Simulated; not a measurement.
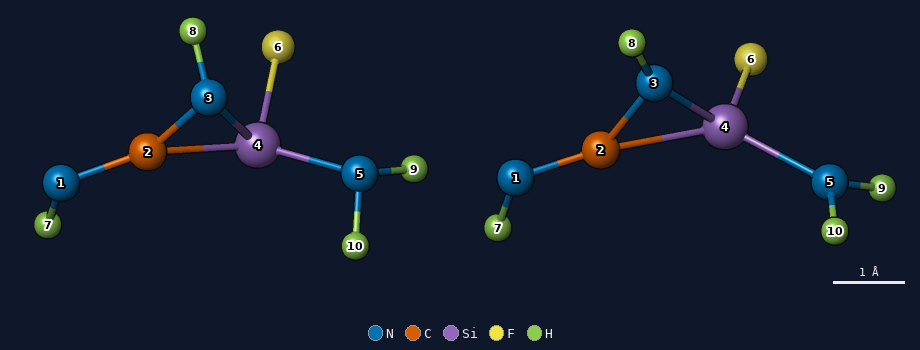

Two geometries of CH₄FN₃Si, drawn at one scale. One is the start of a relaxation, the other its converged end. The picture is a ball-and-stick view, seen face on.

These are results of RKS PBE/def2-SVP, not measurements. Set-up: no spin polarisation; force threshold 0.015 eV/Å; at most 40 steps.

Which one is relaxed?

The right one is the relaxed one. The run was meant to prepare an end point of a later path (inversion) calculation, from a guessed geometry; whether the relaxed structure still is that end point isn't judged here. The atom that moves furthest after the best rigid fit is H8 (0.83 Å). Largest moves by element: H 0.83 Å, F 0.43 Å, N 0.33 Å, Si 0.28 Å, C 0.19 Å. Near-neighbour distances that change, for instance: C2–Si4 1.722 → 1.864 Å, C2–N3 1.321 → 1.414 Å, Si4–N5 1.641 → 1.710 Å, N3–H8 0.964 → 1.029 Å. Bond angles that change, for instance: Si4–N3–H8 117.6° → 160.4°, N3–Si4–N5 96.6° → 120.5°, N3–Si4–F6 99.8° → 119.6°. After 13 geometry steps the energy has fallen by 232.4 kJ/mol. The largest force component goes from 5.4 to 0.012 eV/Å.

Timing: the PBE/def2-SVP relaxation behind this (10 atoms in its input) took 21 s of wall time on 2 threads of Intel Xeon Platinum 8488C (Sapphire Rapids), with a peak memory of 0.17 GiB. The host was shared, so the time is rough. The program was a development build.
